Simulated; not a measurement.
# CH6OSi: molecular dynamics (part 1 of 4)

The run: molecular dynamics of CH6OSi. Method and program: RKS PBE-D4/6-31G*.

It belongs to a series of runs on one base structure; here: dynamics from the highest image of the converged band. Figures and captions count atoms from 1; the log counts them from 0 in places.

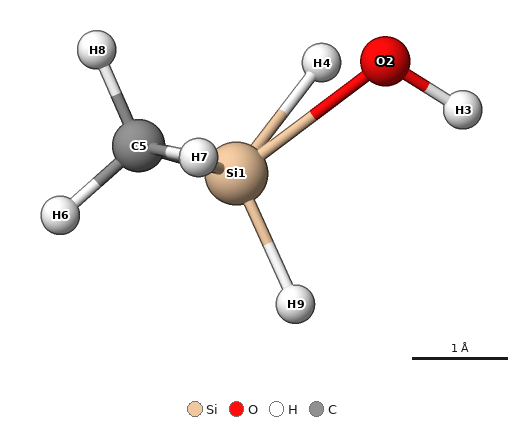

The structure as given in the input (ball-and-stick view, seen at a tilt; atoms are numbered from 1 in the order of the input).

**Input**
```yaml
crystal:
  periodic: [false, false, false]
  atoms:
    - { symbol: Si, position_ang: [0.000677, -0.121514, -0.330712] }
    - { symbol: O, position_ang: [0.968463, 0.326084, 1.345924] }
    - { symbol: H, position_ang: [0.834219, -0.413317, 1.983369] }
    - { symbol: H, position_ang: [1.523945, -0.233822, 0.335369] }
    - { symbol: C, position_ang: [-0.898096, 1.507899, -0.712462] }
    - { symbol: H, position_ang: [-1.629423, 1.358301, -1.527161] }
    - { symbol: H, position_ang: [-1.44746, 1.858029, 0.179462] }
    - { symbol: H, position_ang: [-0.194235, 2.293942, -1.028986] }
    - { symbol: H, position_ang: [-1.096889, -1.037101, 0.198798] }
basis:
  gaussian: { orbitals: "6-31G*" }
hamiltonian:
  xc: pbe
  dispersion: d4
md:
  timestep: 0.5
  n_steps: 200
  ensemble: nve
  temperature: 300.0
  initial_velocities: maxwell_boltzmann
  seed: 5147
```

Run as:
```bash
dft run input.yaml --threads 1 --pin off --max-ram 2048MiB --backend cpu --events-out ev --progress --plain --runs-dir out
```

**Output**
```
Engine: dft, aarch64-unknown-linux-gnu
Functional definition: PBE
  parameter kappa = 0.804
  parameter beta = 0.06672455060314922
  exchange = pbe_x(kappa = kappa, mu = beta*pi^2/3)
  correlation = pbe_c(beta = beta)
780 factors; their error is unknown
mean field evaluation 1: about -11039.5977 eV, gradient 6.7e1 eV
mean field evaluation 2: about -10998.0623 eV, gradient 1.4e2 eV
mean field evaluation 4: about -11048.5910 eV, gradient 1.0e1 eV
mean field evaluation 8: about -11048.8827 eV, gradient 1.7e-1 eV
mean field evaluation 16: about -11048.8232 eV, gradient 1.3e-4 eV
mean field -11048.82321838 eV, -406.0367641140 hartree, gradient 4.4e-5 eV, S^2 0.000000; 0 other end points of the search recorded, 0 dependent functions left out
the calculation of the forces begins
reference -11048.82324650 eV, -406.0367651476 hartree; 17, 17 occupied and 44, 44 virtual orbitals, 780 factors
md step     0: t =     0.00 fs  T =   300.0 K  F+E_penalty+E_count = -11048.95581994 eV  E_kin = 0.271446 eV  conserved = -11048.68437394 eV  (26 SCF iters)
these checks for a lower state are left out or cut short: starts, cluster_reference, orbital_swaps, neighbouring_geometries, increment
780 factors; their error is unknown
mean field -11048.81928941 eV, -406.0366197271 hartree, gradient 2.6e-5 eV, S^2 0.000000; 0 other end points of the search recorded, 0 dependent functions left out
the calculation of the forces begins
reference -11048.81931756 eV, -406.0366207615 hartree; 17, 17 occupied and 44, 44 virtual orbitals, 780 factors
md step     1: t =     0.50 fs  T =   296.2 K  F+E_penalty+E_count = -11048.95236267 eV  E_kin = 0.268027 eV  conserved = -11048.68433553 eV  (29 SCF iters)
[... from here on the SCF iterations and repeated set-up lines of each step are left out, up to the last step ...]
md step     2: t =     1.00 fs  T =   285.7 K  F+E_penalty+E_count = -11048.94268756 eV  E_kin = 0.258482 eV  conserved = -11048.68420552 eV  (29 SCF iters)
md step     3: t =     1.50 fs  T =   270.6 K  F+E_penalty+E_count = -11048.92886614 eV  E_kin = 0.244846 eV  conserved = -11048.68402062 eV  (29 SCF iters)
md step     4: t =     2.00 fs  T =   254.2 K  F+E_penalty+E_count = -11048.91380507 eV  E_kin = 0.229964 eV  conserved = -11048.68384095 eV  (29 SCF iters)
md step     5: t =     2.50 fs  T =   239.4 K  F+E_penalty+E_count = -11048.90031717 eV  E_kin = 0.216592 eV  conserved = -11048.68372563 eV  (29 SCF iters)
md step     6: t =     3.00 fs  T =   228.2 K  F+E_penalty+E_count = -11048.89021475 eV  E_kin = 0.206509 eV  conserved = -11048.68370564 eV  (29 SCF iters)
md step     7: t =     3.50 fs  T =   221.1 K  F+E_penalty+E_count = -11048.88383282 eV  E_kin = 0.200063 eV  conserved = -11048.68376976 eV  (29 SCF iters)
md step     8: t =     4.00 fs  T =   217.0 K  F+E_penalty+E_count = -11048.88019308 eV  E_kin = 0.196320 eV  conserved = -11048.68387271 eV  (29 SCF iters)
md step     9: t =     4.50 fs  T =   214.1 K  F+E_penalty+E_count = -11048.87769001 eV  E_kin = 0.193731 eV  conserved = -11048.68395949 eV  (29 SCF iters)
md step    10: t =     5.00 fs  T =   211.0 K  F+E_penalty+E_count = -11048.87493873 eV  E_kin = 0.190949 eV  conserved = -11048.68398986 eV  (29 SCF iters)
md step    11: t =     5.50 fs  T =   207.2 K  F+E_penalty+E_count = -11048.87141011 eV  E_kin = 0.187459 eV  conserved = -11048.68395087 eV  (29 SCF iters)
md step    12: t =     6.00 fs  T =   203.1 K  F+E_penalty+E_count = -11048.86764886 eV  E_kin = 0.183792 eV  conserved = -11048.68385689 eV  (29 SCF iters)
md step    13: t =     6.50 fs  T =   200.4 K  F+E_penalty+E_count = -11048.86507615 eV  E_kin = 0.181338 eV  conserved = -11048.68373846 eV  (30 SCF iters)
md step    14: t =     7.00 fs  T =   201.0 K  F+E_penalty+E_count = -11048.86552520 eV  E_kin = 0.181894 eV  conserved = -11048.68363078 eV  (28 SCF iters)
md step    15: t =     7.50 fs  T =   206.8 K  F+E_penalty+E_count = -11048.87069213 eV  E_kin = 0.187128 eV  conserved = -11048.68356446 eV  (28 SCF iters)
md step    16: t =     8.00 fs  T =   218.9 K  F+E_penalty+E_count = -11048.88165434 eV  E_kin = 0.198094 eV  conserved = -11048.68356007 eV  (28 SCF iters)
md step    17: t =     8.50 fs  T =   237.5 K  F+E_penalty+E_count = -11048.89854809 eV  E_kin = 0.214921 eV  conserved = -11048.68362705 eV  (28 SCF iters)
md step    18: t =     9.00 fs  T =   261.6 K  F+E_penalty+E_count = -11048.92043337 eV  E_kin = 0.236669 eV  conserved = -11048.68376437 eV  (27 SCF iters)
md step    19: t =     9.50 fs  T =   288.9 K  F+E_penalty+E_count = -11048.94533705 eV  E_kin = 0.261375 eV  conserved = -11048.68396211 eV  (28 SCF iters)
md step    20: t =    10.00 fs  T =   316.4 K  F+E_penalty+E_count = -11048.97045429 eV  E_kin = 0.286254 eV  conserved = -11048.68420063 eV  (28 SCF iters)
md step    21: t =    10.50 fs  T =   340.5 K  F+E_penalty+E_count = -11048.99251353 eV  E_kin = 0.308067 eV  conserved = -11048.68444687 eV  (28 SCF iters)
md step    22: t =    11.00 fs  T =   357.8 K  F+E_penalty+E_count = -11049.00835128 eV  E_kin = 0.323706 eV  conserved = -11048.68464524 eV  (28 SCF iters, 3 dispersion substeps)
md step    23: t =    11.50 fs  T =   365.9 K  F+E_penalty+E_count = -11049.01578899 eV  E_kin = 0.331073 eV  conserved = -11048.68471591 eV  (28 SCF iters, 3 dispersion substeps)
md step    24: t =    12.00 fs  T =   365.0 K  F+E_penalty+E_count = -11049.01482558 eV  E_kin = 0.330258 eV  conserved = -11048.68456795 eV  (27 SCF iters, 3 dispersion substeps)
md step    25: t =    12.50 fs  T =   358.9 K  F+E_penalty+E_count = -11049.00885580 eV  E_kin = 0.324696 eV  conserved = -11048.68415967 eV  (27 SCF iters, 3 dispersion substeps)
md step    26: t =    13.00 fs  T =   355.2 K  F+E_penalty+E_count = -11049.00500837 eV  E_kin = 0.321414 eV  conserved = -11048.68359398 eV  (27 SCF iters, 3 dispersion substeps)
md step    27: t =    13.50 fs  T =   363.8 K  F+E_penalty+E_count = -11049.01230980 eV  E_kin = 0.329151 eV  conserved = -11048.68315877 eV  (27 SCF iters, 3 dispersion substeps)
md step    28: t =    14.00 fs  T =   391.4 K  F+E_penalty+E_count = -11049.03732698 eV  E_kin = 0.354146 eV  conserved = -11048.68318141 eV  (27 SCF iters, 3 dispersion substeps)
md step    29: t =    14.50 fs  T =   437.4 K  F+E_penalty+E_count = -11049.07952736 eV  E_kin = 0.395779 eV  conserved = -11048.68374811 eV  (27 SCF iters, 3 dispersion substeps)
md step    30: t =    15.00 fs  T =   492.5 K  F+E_penalty+E_count = -11049.13024302 eV  E_kin = 0.445658 eV  conserved = -11048.68458534 eV  (27 SCF iters, 3 dispersion substeps)
md step    31: t =    15.50 fs  T =   543.2 K  F+E_penalty+E_count = -11049.17675590 eV  E_kin = 0.491486 eV  conserved = -11048.68526944 eV  (27 SCF iters, 3 dispersion substeps)
md step    32: t =    16.00 fs  T =   578.0 K  F+E_penalty+E_count = -11049.20855156 eV  E_kin = 0.523021 eV  conserved = -11048.68553038 eV  (27 SCF iters, 3 dispersion substeps)
md step    33: t =    16.50 fs  T =   592.5 K  F+E_penalty+E_count = -11049.22144931 eV  E_kin = 0.536092 eV  conserved = -11048.68535740 eV  (27 SCF iters, 3 dispersion substeps)
md step    34: t =    17.00 fs  T =   589.1 K  F+E_penalty+E_count = -11049.21796528 eV  E_kin = 0.533062 eV  conserved = -11048.68490318 eV  (27 SCF iters, 3 dispersion substeps)
md step    35: t =    17.50 fs  T =   575.6 K  F+E_penalty+E_count = -11049.20513619 eV  E_kin = 0.520786 eV  conserved = -11048.68435035 eV  (27 SCF iters, 3 dispersion substeps)
md step    36: t =    18.00 fs  T =   561.3 K  F+E_penalty+E_count = -11049.19172795 eV  E_kin = 0.507888 eV  conserved = -11048.68384008 eV  (28 SCF iters, 3 dispersion substeps)
md step    37: t =    18.50 fs  T =   555.4 K  F+E_penalty+E_count = -11049.18596037 eV  E_kin = 0.502497 eV  conserved = -11048.68346329 eV  (28 SCF iters, 3 dispersion substeps)
md step    38: t =    19.00 fs  T =   564.4 K  F+E_penalty+E_count = -11049.19396674 eV  E_kin = 0.510686 eV  conserved = -11048.68328071 eV  (26 SCF iters, 3 dispersion substeps)
md step    39: t =    19.50 fs  T =   591.7 K  F+E_penalty+E_count = -11049.21875549 eV  E_kin = 0.535416 eV  conserved = -11048.68333916 eV  (28 SCF iters, 3 dispersion substeps)
md step    40: t =    20.00 fs  T =   636.3 K  F+E_penalty+E_count = -11049.25944143 eV  E_kin = 0.575768 eV  conserved = -11048.68367358 eV  (28 SCF iters, 3 dispersion substeps)
md step    41: t =    20.50 fs  T =   692.4 K  F+E_penalty+E_count = -11049.31074748 eV  E_kin = 0.626465 eV  conserved = -11048.68428253 eV  (27 SCF iters, 3 dispersion substeps)
md step    42: t =    21.00 fs  T =   749.4 K  F+E_penalty+E_count = -11049.36315314 eV  E_kin = 0.678074 eV  conserved = -11048.68507918 eV  (28 SCF iters, 3 dispersion substeps)
md step    43: t =    21.50 fs  T =   794.2 K  F+E_penalty+E_count = -11049.40442606 eV  E_kin = 0.718594 eV  conserved = -11048.68583184 eV  (28 SCF iters, 3 dispersion substeps)
md step    44: t =    22.00 fs  T =   814.7 K  F+E_penalty+E_count = -11049.42333516 eV  E_kin = 0.737176 eV  conserved = -11048.68615950 eV  (28 SCF iters, 3 dispersion substeps)
md step    45: t =    22.50 fs  T =   806.5 K  F+E_penalty+E_count = -11049.41540125 eV  E_kin = 0.729702 eV  conserved = -11048.68569891 eV  (28 SCF iters, 3 dispersion substeps)
md step    46: t =    23.00 fs  T =   777.4 K  F+E_penalty+E_count = -11049.38794432 eV  E_kin = 0.703447 eV  conserved = -11048.68449704 eV  (28 SCF iters, 3 dispersion substeps)
md step    47: t =    23.50 fs  T =   746.6 K  F+E_penalty+E_count = -11049.35882605 eV  E_kin = 0.675543 eV  conserved = -11048.68328304 eV  (27 SCF iters, 3 dispersion substeps)
md step    48: t =    24.00 fs  T =   732.4 K  F+E_penalty+E_count = -11049.34566145 eV  E_kin = 0.662660 eV  conserved = -11048.68300143 eV  (27 SCF iters, 3 dispersion substeps)
md step    49: t =    24.50 fs  T =   739.0 K  F+E_penalty+E_count = -11049.35251441 eV  E_kin = 0.668677 eV  conserved = -11048.68383767 eV  (27 SCF iters, 3 dispersion substeps)
md step    50: t =    25.00 fs  T =   754.0 K  F+E_penalty+E_count = -11049.36729715 eV  E_kin = 0.682269 eV  conserved = -11048.68502787 eV  (27 SCF iters, 3 dispersion substeps)
md step    51: t =    25.50 fs  T =   758.9 K  F+E_penalty+E_count = -11049.37241859 eV  E_kin = 0.686690 eV  conserved = -11048.68572840 eV  (27 SCF iters, 3 dispersion substeps)
md step    52: t =    26.00 fs  T =   742.0 K  F+E_penalty+E_count = -11049.35705938 eV  E_kin = 0.671362 eV  conserved = -11048.68569754 eV  (27 SCF iters, 3 dispersion substeps)
md step    53: t =    26.50 fs  T =   703.0 K  F+E_penalty+E_count = -11049.32127577 eV  E_kin = 0.636097 eV  conserved = -11048.68517914 eV  (28 SCF iters, 3 dispersion substeps)
md step    54: t =    27.00 fs  T =   650.2 K  F+E_penalty+E_count = -11049.27283968 eV  E_kin = 0.588331 eV  conserved = -11048.68450835 eV  (27 SCF iters, 3 dispersion substeps)
md step    55: t =    27.50 fs  T =   595.0 K  F+E_penalty+E_count = -11049.22224761 eV  E_kin = 0.538340 eV  conserved = -11048.68390713 eV  (28 SCF iters, 3 dispersion substeps)
md step    56: t =    28.00 fs  T =   547.8 K  F+E_penalty+E_count = -11049.17912972 eV  E_kin = 0.495648 eV  conserved = -11048.68348190 eV  (27 SCF iters, 3 dispersion substeps)
md step    57: t =    28.50 fs  T =   516.2 K  F+E_penalty+E_count = -11049.15036534 eV  E_kin = 0.467080 eV  conserved = -11048.68328556 eV  (28 SCF iters, 3 dispersion substeps)
md step    58: t =    29.00 fs  T =   503.7 K  F+E_penalty+E_count = -11049.13910055 eV  E_kin = 0.455741 eV  conserved = -11048.68335988 eV  (27 SCF iters, 3 dispersion substeps)
md step    59: t =    29.50 fs  T =   508.8 K  F+E_penalty+E_count = -11049.14406790 eV  E_kin = 0.460333 eV  conserved = -11048.68373457 eV  (27 SCF iters, 3 dispersion substeps)
md step    60: t =    30.00 fs  T =   524.8 K  F+E_penalty+E_count = -11049.15923529 eV  E_kin = 0.474851 eV  conserved = -11048.68438477 eV  (28 SCF iters, 3 dispersion substeps)
md step    61: t =    30.50 fs  T =   540.7 K  F+E_penalty+E_count = -11049.17442690 eV  E_kin = 0.489267 eV  conserved = -11048.68515987 eV  (28 SCF iters, 3 dispersion substeps)
md step    62: t =    31.00 fs  T =   544.0 K  F+E_penalty+E_count = -11049.17793465 eV  E_kin = 0.492204 eV  conserved = -11048.68573021 eV  (28 SCF iters, 3 dispersion substeps)
md step    63: t =    31.50 fs  T =   526.1 K  F+E_penalty+E_count = -11049.16171661 eV  E_kin = 0.476049 eV  conserved = -11048.68566784 eV  (28 SCF iters, 3 dispersion substeps)
md step    64: t =    32.00 fs  T =   489.4 K  F+E_penalty+E_count = -11049.12761522 eV  E_kin = 0.442823 eV  conserved = -11048.68479188 eV  (28 SCF iters, 3 dispersion substeps)
md step    65: t =    32.50 fs  T =   448.5 K  F+E_penalty+E_count = -11049.08939303 eV  E_kin = 0.405802 eV  conserved = -11048.68359088 eV  (29 SCF iters, 3 dispersion substeps)
md step    66: t =    33.00 fs  T =   422.2 K  F+E_penalty+E_count = -11049.06504162 eV  E_kin = 0.381998 eV  conserved = -11048.68304370 eV  (28 SCF iters, 3 dispersion substeps)
md step    67: t =    33.50 fs  T =   418.9 K  F+E_penalty+E_count = -11049.06267342 eV  E_kin = 0.379044 eV  conserved = -11048.68362985 eV  (28 SCF iters, 3 dispersion substeps)
md step    68: t =    34.00 fs  T =   429.9 K  F+E_penalty+E_count = -11049.07376751 eV  E_kin = 0.389012 eV  conserved = -11048.68475575 eV  (28 SCF iters, 3 dispersion substeps)
md step    69: t =    34.50 fs  T =   437.6 K  F+E_penalty+E_count = -11049.08142174 eV  E_kin = 0.395933 eV  conserved = -11048.68548842 eV  (28 SCF iters, 3 dispersion substeps)
md step    70: t =    35.00 fs  T =   429.2 K  F+E_penalty+E_count = -11049.07383210 eV  E_kin = 0.388354 eV  conserved = -11048.68547808 eV  (28 SCF iters, 3 dispersion substeps)
md step    71: t =    35.50 fs  T =   403.5 K  F+E_penalty+E_count = -11049.05004823 eV  E_kin = 0.365066 eV  conserved = -11048.68498239 eV  (28 SCF iters, 3 dispersion substeps)
md step    72: t =    36.00 fs  T =   367.4 K  F+E_penalty+E_count = -11049.01681986 eV  E_kin = 0.332429 eV  conserved = -11048.68439044 eV  (27 SCF iters, 3 dispersion substeps)
md step    73: t =    36.50 fs  T =   330.5 K  F+E_penalty+E_count = -11048.98293139 eV  E_kin = 0.299005 eV  conserved = -11048.68392655 eV  (29 SCF iters, 3 dispersion substeps)
md step    74: t =    37.00 fs  T =   300.5 K  F+E_penalty+E_count = -11048.95557555 eV  E_kin = 0.271928 eV  conserved = -11048.68364725 eV  (29 SCF iters, 3 dispersion substeps)
md step    75: t =    37.50 fs  T =   282.5 K  F+E_penalty+E_count = -11048.93918450 eV  E_kin = 0.255639 eV  conserved = -11048.68354548 eV  (28 SCF iters, 3 dispersion substeps)
md step    76: t =    38.00 fs  T =   278.2 K  F+E_penalty+E_count = -11048.93534289 eV  E_kin = 0.251718 eV  conserved = -11048.68362455 eV  (29 SCF iters, 3 dispersion substeps)
md step    77: t =    38.50 fs  T =   286.0 K  F+E_penalty+E_count = -11048.94269790 eV  E_kin = 0.258790 eV  conserved = -11048.68390746 eV  (27 SCF iters, 3 dispersion substeps)
md step    78: t =    39.00 fs  T =   301.0 K  F+E_penalty+E_count = -11048.95670804 eV  E_kin = 0.272313 eV  conserved = -11048.68439494 eV  (29 SCF iters, 3 dispersion substeps)
md step    79: t =    39.50 fs  T =   314.8 K  F+E_penalty+E_count = -11048.96986051 eV  E_kin = 0.284869 eV  conserved = -11048.68499116 eV  (28 SCF iters, 3 dispersion substeps)
md step    80: t =    40.00 fs  T =   318.3 K  F+E_penalty+E_count = -11048.97342853 eV  E_kin = 0.287988 eV  conserved = -11048.68544059 eV  (29 SCF iters, 3 dispersion substeps)
md step    81: t =    40.50 fs  T =   305.2 K  F+E_penalty+E_count = -11048.96154703 eV  E_kin = 0.276171 eV  conserved = -11048.68537555 eV  (29 SCF iters, 3 dispersion substeps)
md step    82: t =    41.00 fs  T =   278.5 K  F+E_penalty+E_count = -11048.93656967 eV  E_kin = 0.251972 eV  conserved = -11048.68459803 eV  (29 SCF iters, 3 dispersion substeps)
md step    83: t =    41.50 fs  T =   251.9 K  F+E_penalty+E_count = -11048.91136286 eV  E_kin = 0.227882 eV  conserved = -11048.68348072 eV  (29 SCF iters, 3 dispersion substeps)
md step    84: t =    42.00 fs  T =   243.4 K  F+E_penalty+E_count = -11048.90315627 eV  E_kin = 0.220249 eV  conserved = -11048.68290698 eV  (29 SCF iters, 3 dispersion substeps)
md step    85: t =    42.50 fs  T =   262.1 K  F+E_penalty+E_count = -11048.92058762 eV  E_kin = 0.237161 eV  conserved = -11048.68342662 eV  (29 SCF iters, 3 dispersion substeps)
md step    86: t =    43.00 fs  T =   299.9 K  F+E_penalty+E_count = -11048.95592638 eV  E_kin = 0.271332 eV  conserved = -11048.68459409 eV  (28 SCF iters, 3 dispersion substeps)
md step    87: t =    43.50 fs  T =   338.0 K  F+E_penalty+E_count = -11048.99136806 eV  E_kin = 0.305867 eV  conserved = -11048.68550098 eV  (28 SCF iters, 3 dispersion substeps)
md step    88: t =    44.00 fs  T =   360.9 K  F+E_penalty+E_count = -11049.01222816 eV  E_kin = 0.326531 eV  conserved = -11048.68569746 eV  (28 SCF iters, 3 dispersion substeps)
md step    89: t =    44.50 fs  T =   363.4 K  F+E_penalty+E_count = -11049.01416358 eV  E_kin = 0.328823 eV  conserved = -11048.68534035 eV  (28 SCF iters, 3 dispersion substeps)
md step    90: t =    45.00 fs  T =   350.1 K  F+E_penalty+E_count = -11049.00157315 eV  E_kin = 0.316802 eV  conserved = -11048.68477096 eV  (29 SCF iters, 3 dispersion substeps)
md step    91: t =    45.50 fs  T =   329.9 K  F+E_penalty+E_count = -11048.98270015 eV  E_kin = 0.298483 eV  conserved = -11048.68421735 eV  (29 SCF iters, 3 dispersion substeps)
md step    92: t =    46.00 fs  T =   311.9 K  F+E_penalty+E_count = -11048.96596431 eV  E_kin = 0.282182 eV  conserved = -11048.68378206 eV  (29 SCF iters, 3 dispersion substeps)
md step    93: t =    46.50 fs  T =   303.4 K  F+E_penalty+E_count = -11048.95808598 eV  E_kin = 0.274558 eV  conserved = -11048.68352819 eV  (29 SCF iters, 3 dispersion substeps)
md step    94: t =    47.00 fs  T =   308.8 K  F+E_penalty+E_count = -11048.96293102 eV  E_kin = 0.279413 eV  conserved = -11048.68351789 eV  (29 SCF iters, 3 dispersion substeps)
md step    95: t =    47.50 fs  T =   327.9 K  F+E_penalty+E_count = -11048.98051187 eV  E_kin = 0.296718 eV  conserved = -11048.68379378 eV  (27 SCF iters, 3 dispersion substeps)
md step    96: t =    48.00 fs  T =   355.9 K  F+E_penalty+E_count = -11049.00640083 eV  E_kin = 0.322065 eV  conserved = -11048.68433587 eV  (27 SCF iters, 3 dispersion substeps)
md step    97: t =    48.50 fs  T =   383.7 K  F+E_penalty+E_count = -11049.03221421 eV  E_kin = 0.347204 eV  conserved = -11048.68501061 eV  (28 SCF iters, 3 dispersion substeps)
md step    98: t =    49.00 fs  T =   400.5 K  F+E_penalty+E_count = -11049.04790208 eV  E_kin = 0.362363 eV  conserved = -11048.68553891 eV  (27 SCF iters, 3 dispersion substeps)
md step    99: t =    49.50 fs  T =   398.5 K  F+E_penalty+E_count = -11049.04616872 eV  E_kin = 0.360608 eV  conserved = -11048.68556037 eV  (27 SCF iters, 3 dispersion substeps)
md step   100: t =    50.00 fs  T =   379.0 K  F+E_penalty+E_count = -11049.02777273 eV  E_kin = 0.342882 eV  conserved = -11048.68489114 eV  (27 SCF iters, 3 dispersion substeps)
md step   101: t =    50.50 fs  T =   353.5 K  F+E_penalty+E_count = -11049.00374423 eV  E_kin = 0.319882 eV  conserved = -11048.68386208 eV  (27 SCF iters, 3 dispersion substeps)
md step   102: t =    51.00 fs  T =   339.0 K  F+E_penalty+E_count = -11048.98998082 eV  E_kin = 0.306736 eV  conserved = -11048.68324526 eV  (27 SCF iters, 3 dispersion substeps)
```

Timing: the PBE-D4/6-31G* dynamics run behind this (9 atoms in its input) took 4.3 min (wall time) on one thread of Arm Neoverse V2, with a peak memory of 0.11 GiB. The host was shared, and the program was a development build.
